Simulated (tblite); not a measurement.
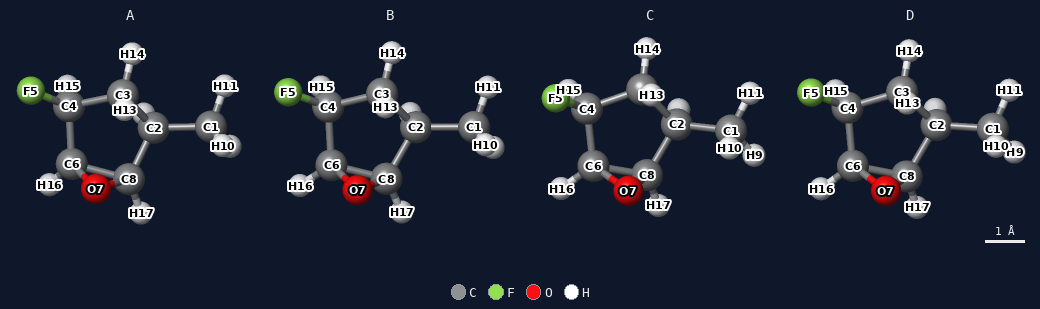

4 geometries from one relaxation of C₆H₉FO, in shuffled order. Style: ball-and-stick. Shown at a tilt.

The calculation used GFN2-xTB geometry optimisation, gas phase in tblite. 

Q: Put them in the order of the run, from the start to the converged end.

A: A, B, D, C. They are steps 0, 9, 20, 56, at +19.4 kcal/mol, +5.33 kcal/mol, +1.41 kcal/mol relative to the last. The largest move after the best rigid fit is that of an H atom, 0.55 Å. By element the largest moves are H 0.55 Å, F 0.40 Å, C 0.38 Å, O 0.37 Å. Near-neighbour distances that change, for instance: C–C 1.533 → 1.464 Å, C–H 1.122 → 1.091 Å, C–C 1.509 → 1.539 Å, C–C 1.492 → 1.522 Å. Among the angles between lasting bonds that change: C–C–H 112.6° → 124.2°, C–C–C 100.8° → 109.8°, C–C–O 122.3° → 114.5°. Among other motions, torsion angles change about C–C by about 25°, C–C by about 25°. After 56 geometry steps the energy has fallen by 19.4 kcal/mol. The run took 0.29 s on 1 thread of Intel(R) Xeon(R) Platinum 8559C, on a shared host.
